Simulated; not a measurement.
# Atoms in GaBi

GaBi in the hexagonal space group P6₃/mmc, a = 4.185 Å and c = 6.826 Å. This is the relaxed structure, by PBEsol.

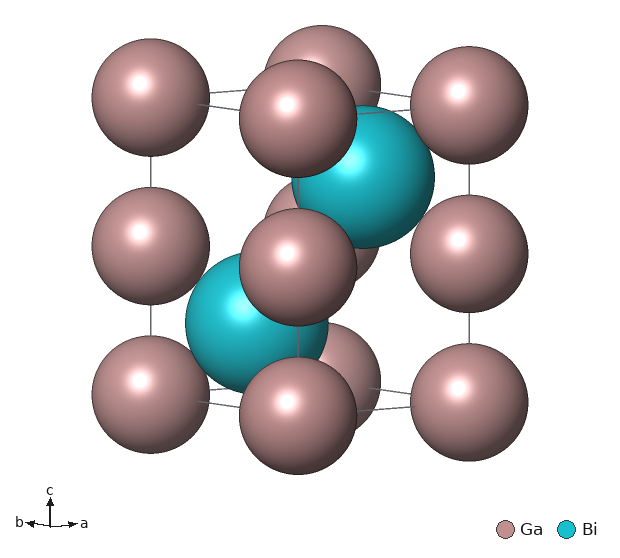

Balls are drawn so that nearest neighbours touch.

Each Ga has six Bi neighbours, 2.96 Å away, at the corners of a regular octahedron. Around each Bi lie six Ga, at the corners of a trigonal prism, 2.96 Å away.

The conventional cell holds 2 formula units in 103.5 Å³, which makes a density of 8.94 g/cm³. This arrangement was built for the calculation; it isn't taken from a measured crystal.

Cost of the run (cell relaxation, PBEsol, GaBi, 4 atoms, k-mesh 12×12×6, cutoff 420 eV): 35 s of wall time on 4 threads of Arm Neoverse N1, shared host.
